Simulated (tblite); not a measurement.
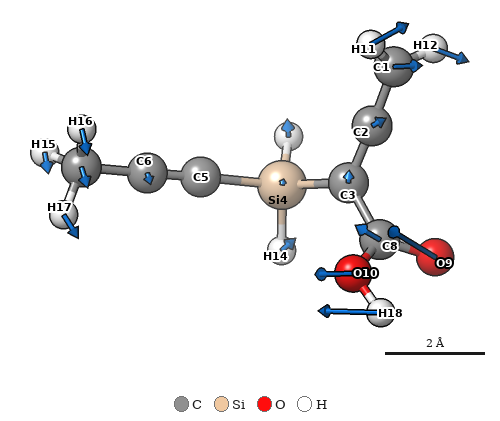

A relaxation of C7H8O2Si. The starting structure is drawn; blue arrows show the displacements, at their true length. The two geometries are superimposed by the best rigid fit.

The picture is a ball-and-stick view, seen face on.

These are results of GFN2-xTB geometry optimisation, gas phase (tblite), not measurements. 

Which element moves most?

Oxygen: up to 2.19 Å, against 1.50 Å for hydrogen.

What did the optimiser do to the structure, and how much energy did it gain?

After 220 geometry steps the energy has fallen by 23.2 kcal/mol. The largest move after the best rigid fit is that of an O atom, 2.19 Å. Largest moves by element: O 2.19 Å, H 1.50 Å, C 0.72 Å, Si 0.16 Å. Among the contacts that change: C–Si 1.801 → 1.900 Å, C–O 1.281 → 1.206 Å, H–O 1.027 → 0.969 Å, C–H 1.135 → 1.090 Å. Among the angles between lasting bonds that change: C–C–O 124.0° → 110.6°, H–C–H 128.7° → 116.5°, C–C–O 115.5° → 127.6°. Among other motions, groups turn about C–C by about 85°, C–Si by about 35°. The run took 3.2 s on 1 thread of Arm Neoverse N1 (shared host).
